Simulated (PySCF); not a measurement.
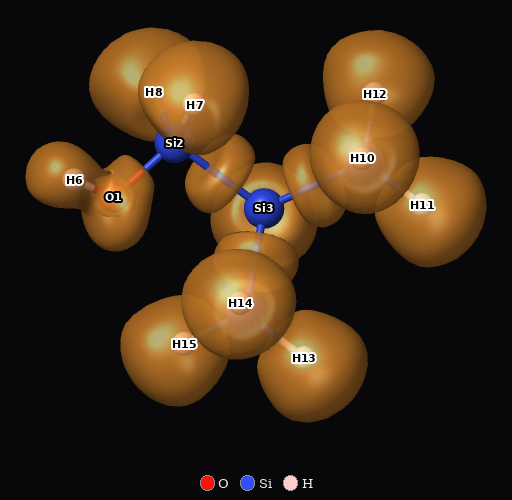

H₁₀OSi₄. Isosurface of the ELF at 0.75 (orange), seen across its widest extent. Core shells and regions of very low density are left out.

Geometry: PBE0-D3(BJ)/def2-SVP.

The calculation used PBE0/pcSseg-1, SCF density, gas phase, non-relativistic in PySCF.

```yaml
atoms:
  - { symbol: O, position_ang: [-0.7764, -2.0737, 1.5967] }
  - { symbol: Si, position_ang: [-1.5576, -1.0530, 0.5222] }
  - { symbol: Si, position_ang: [0.1594, -0.1757, -0.8052] }
  - { symbol: Si, position_ang: [-0.3135, 2.0558, -1.3356] }
  - { symbol: Si, position_ang: [2.0747, -0.2969, 0.5430] }
  - { symbol: H, position_ang: [-1.3096, -2.4648, 2.2955] }
  - { symbol: H, position_ang: [-2.2528, 0.0615, 1.2481] }
  - { symbol: H, position_ang: [-2.6014, -1.7773, -0.2725] }
  - { symbol: H, position_ang: [0.3543, -0.9830, -2.0526] }
  - { symbol: H, position_ang: [-0.4648, 2.8257, -0.0618] }
  - { symbol: H, position_ang: [0.7957, 2.6620, -2.1347] }
  - { symbol: H, position_ang: [-1.5856, 2.1713, -2.1144] }
  - { symbol: H, position_ang: [3.2378, 0.3608, -0.1316] }
  - { symbol: H, position_ang: [1.8065, 0.4219, 1.8262] }
  - { symbol: H, position_ang: [2.4245, -1.7187, 0.8329] }
```

Question: Describe the localisation domains.

Answer: At this value the surface marks out three regions between bonded Si–Si atoms (shared pairs), nine regions around hydrogen nuclei and one joined region spread over several atoms (H, O), in which their bonds and any lone pairs are merged.

Values along some short contacts:
Si–O (1.68 Å): the ELF peaks at about 0.85 between the atoms (a shared but strongly polarised pair). Si–Si (2.34 Å): the ELF peaks at about 1 between the atoms: localised, covalent bonding.

The PBE0/pcSseg-1 NMR shielding run behind this (15 atoms in its input) took 23 s of wall time on one thread of Arm Neoverse V2, with a peak memory of 0.95 GiB. The host was shared with other jobs.
